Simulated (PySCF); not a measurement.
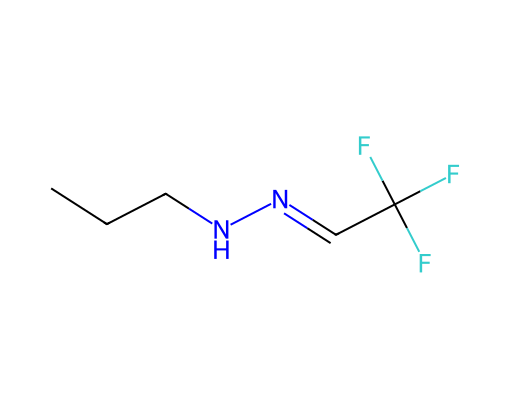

Skeletal drawing of a molecule.

**Give its SMILES.**

CCCN/N=C/C(F)(F)F

**What is the molecular formula?**

C5H9F3N2.

**An optimisation with PBE0-D3(BJ)/def2-SVP gave a structure of which point group?**

C1. Other conformers may differ.

The parts below concern this one geometry. Atoms keep their numbers from picture to picture. Computed geometry: PBE0-D3(BJ)/def2-SVP optimisation. No frequency run is at hand to confirm it as a minimum.

### Geometry

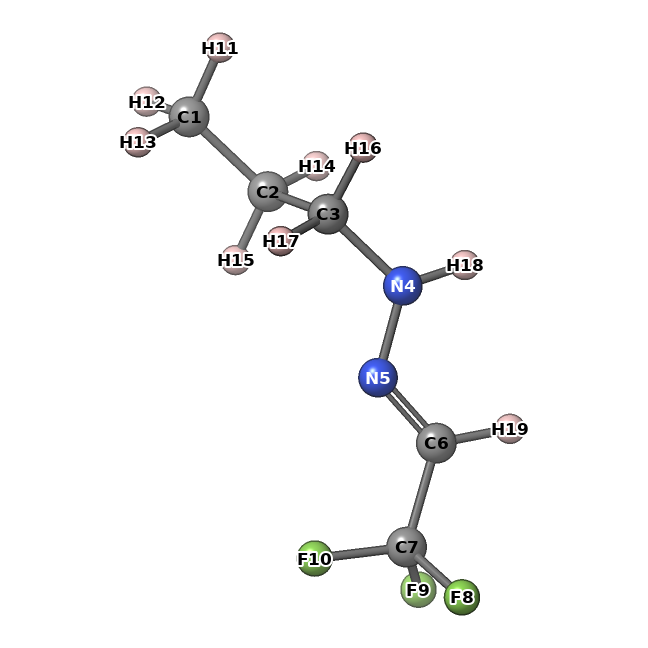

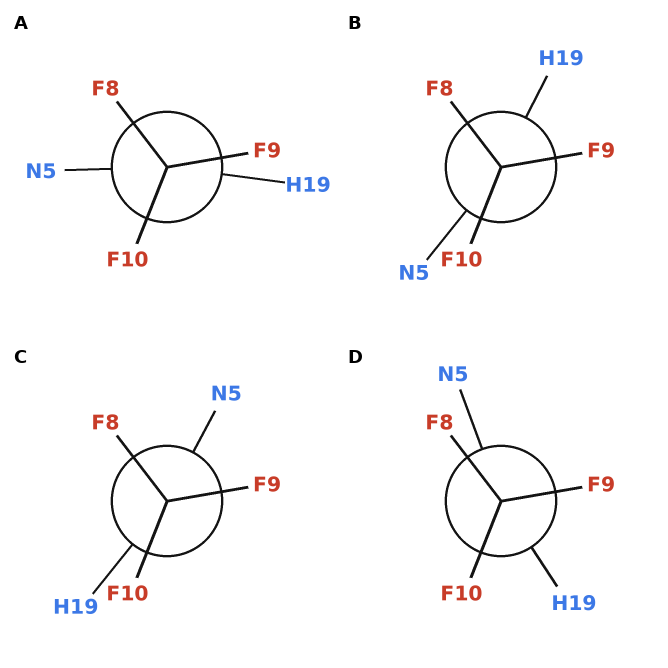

Depth is shown by fading: the farther an atom, the more it takes the colour of the background. Bonds that would overlap in a projection are set slightly apart. No frequency run is at hand to confirm it as a minimum.

**Which Newman projection shows the view along C7–C6, with C7 in front?**

B. The torsion angle F8–C7–C6–N5 is −115°, anticlinal.

### Bond orders

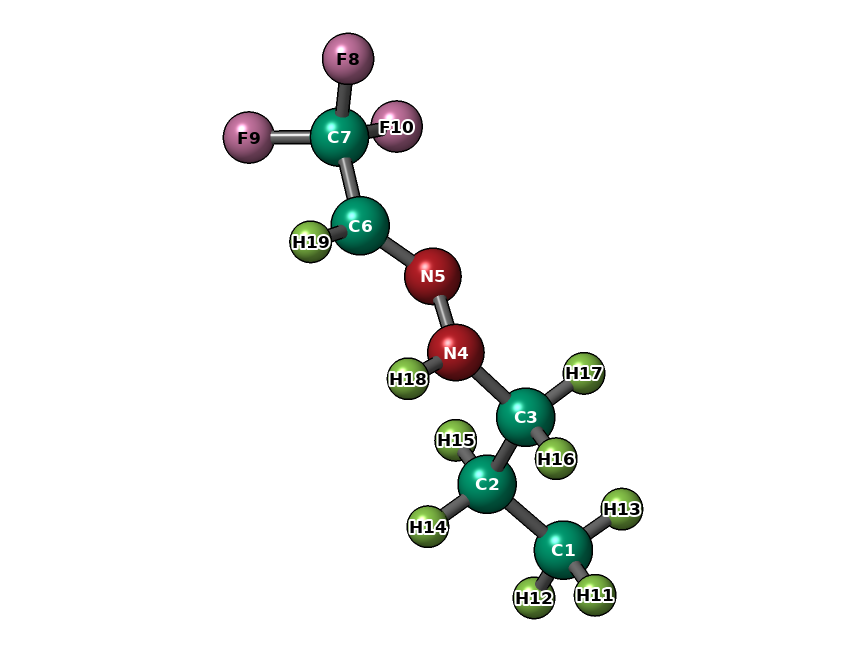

Every bond is drawn as one stick. No frequency run is at hand to confirm it as a minimum. Computed with PBE0/pcSseg-1 (PySCF 2.14.0).

**Which bond between heavy atoms has the highest Mayer bond order?**

N5–C6, 1.72, at a length of 1.277 Å.

List the Mayer bond orders of C1–C2, C2–C3, C3–N4, N4–N5, N5–C6, C6–C7, C7–F8, C7–F9, C7–F10 (bonds between heavy atoms, one of each equivalent set).

```
  bond  Mayer order  length (Å)
 C1–C2         1.06       1.520
 C2–C3         1.02       1.525
 C3–N4         0.93       1.442
 N4–N5         1.15       1.310
 N5–C6         1.72       1.277
 C6–C7         1.01       1.492
 C7–F8         0.99       1.344
 C7–F9         0.98       1.343
C7–F10         1.04       1.326
```

### NMR shielding

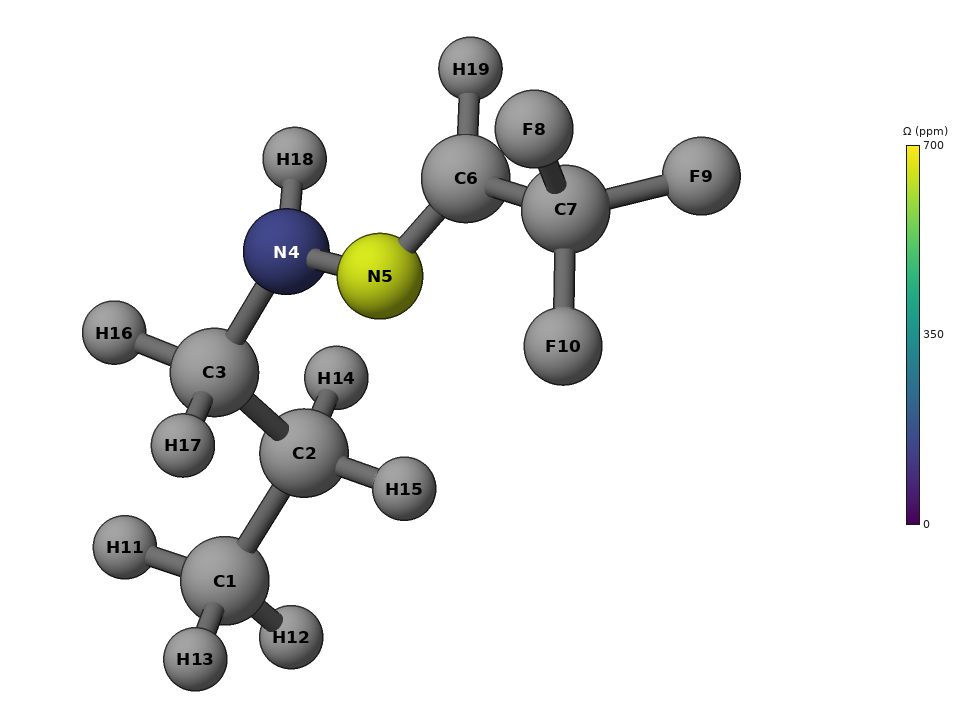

The N atoms are coloured by the span of their shielding tensor. No frequency run is at hand to confirm it as a minimum. Level of theory: GIAO PBE0/pcSseg-1 NMR shielding, non-relativistic, IEF-PCM chloroform (PySCF 2.14.0). Principal shieldings σ11 ≤ σ22 ≤ σ33, span Ω = σ33 − σ11, skew κ = 3(σiso − σ22)/Ω.

**Which N atom has the most anisotropic shielding?**

N5, with a span of 650 ppm.

Give the shielding tensors of the N atoms.

```tsv
atom	σ11	σ22	σ33	σiso	Ω	κ
N4	34.7	124.8	182.3	114.0	147.6	−0.22
N5	−450.3	−147.2	200.1	−132.5	650.5	0.07
```

Shieldings and span in ppm.

### Polarisability

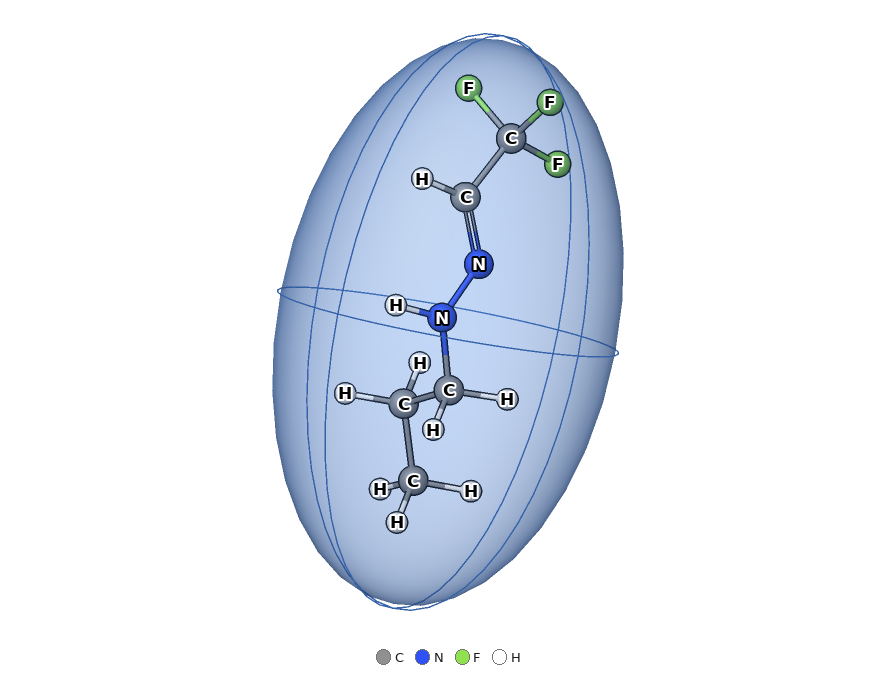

The ellipsoid shows the static dipole polarisability: its half-axes are proportional to the principal values. No frequency run is at hand to confirm it as a minimum. Method: CAM-B3LYP/def2-SVPD (PySCF 2.14.0).

**Give the principal values, the mean and the anisotropy.**

Principal values 68.2, 73.4, 118.4 bohr³; mean 86.6 bohr³ (12.84 Å³); anisotropy 47.8 bohr³, so the longest axis is 1.74 times the shortest.

Wall-clock times with 19 atoms in the input: PBE0/pcSseg-1 NMR shielding (2 runs), 21 to 27 s each; TDDFT CAM-B3LYP/def2-SVPD, 1.8 min; PBE0-D3(BJ)/def2-SVP geometry optimisation, 3.3 min. They ran on one thread of AMD EPYC 9R45. Each time covers all that its run computed. The hosts were shared with other jobs.
